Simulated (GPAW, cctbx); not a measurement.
# NiSi: does the functional change the density? PBE, LDA, RPBE and r²SCAN

NiSi (space group Pnma, No. 62), with a = 5.168 Å, b = 3.382 Å and c = 5.644 Å. The same cell was run with PBE, LDA, RPBE and r²SCAN in GPAW, and the bars show how far three structure factors of the conventional cell lie from those by PBE. The cell and the atoms were relaxed with PBE first. The run is spin-polarised and started ferromagnetic. Core electrons are frozen as in free atoms, for r²SCAN as in those by PBE.

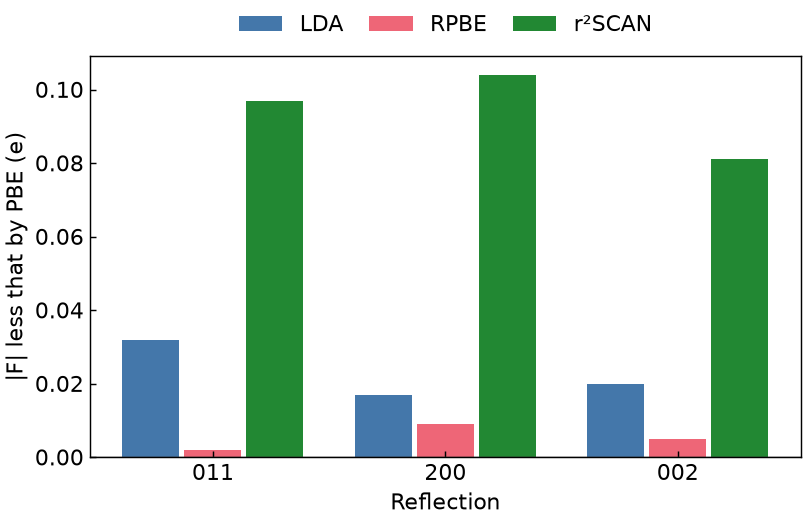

| functional | F(011) (e) | F(200) (e) | F(002) (e) |
| --- | --- | --- | --- |
| PBE | 65.899 | 64.583 | 46.443 |
| LDA | 65.931 | 64.600 | 46.463 |
| RPBE | 65.901 | 64.592 | 46.448 |
| r²SCAN | 65.996 | 64.687 | 46.524 |

The largest difference is 0.104 e, by r²SCAN on 200. For comparison, bonding itself changes |F| of 200 by 0.626 e with PBE, so the choice of functional is a small correction to it.

Values given without a source come from calculations.

Measured cost of the runs behind these results (SiNi), on shared hosts:

| program | run | level | atoms | k-mesh | cutoff | hardware | runs | wall time |
| --- | --- | --- | --- | --- | --- | --- | --- | --- |
| GPAW | SCF and density | PBE, spin-polarised | 8 | 7×5×4 | 450 eV | 8 MPI ranks of Arm Neoverse N1 | 1 | 1.9 min |
| cctbx | structure factors | – | – | – | – | 1 thread of Arm Neoverse N1 | 3 | 0.45 to 0.46 s each |
| GPAW | SCF and density | LDA, spin-polarised | 8 | 7×5×4 | 450 eV | 8 MPI ranks of Arm Neoverse N1 | 1 | 1.8 min |
| GPAW | SCF and density | RPBE, spin-polarised | 8 | 7×5×4 | 450 eV | 8 MPI ranks of Arm Neoverse N1 | 1 | 1.9 min |
| GPAW | SCF and density | r2SCAN, spin-polarised | 8 | 7×5×4 | 450 eV | 8 MPI ranks of Arm Neoverse N1 | 1 | 6 min |

Each time is that of one step. Some steps read the files of earlier runs, which need not all be listed here.
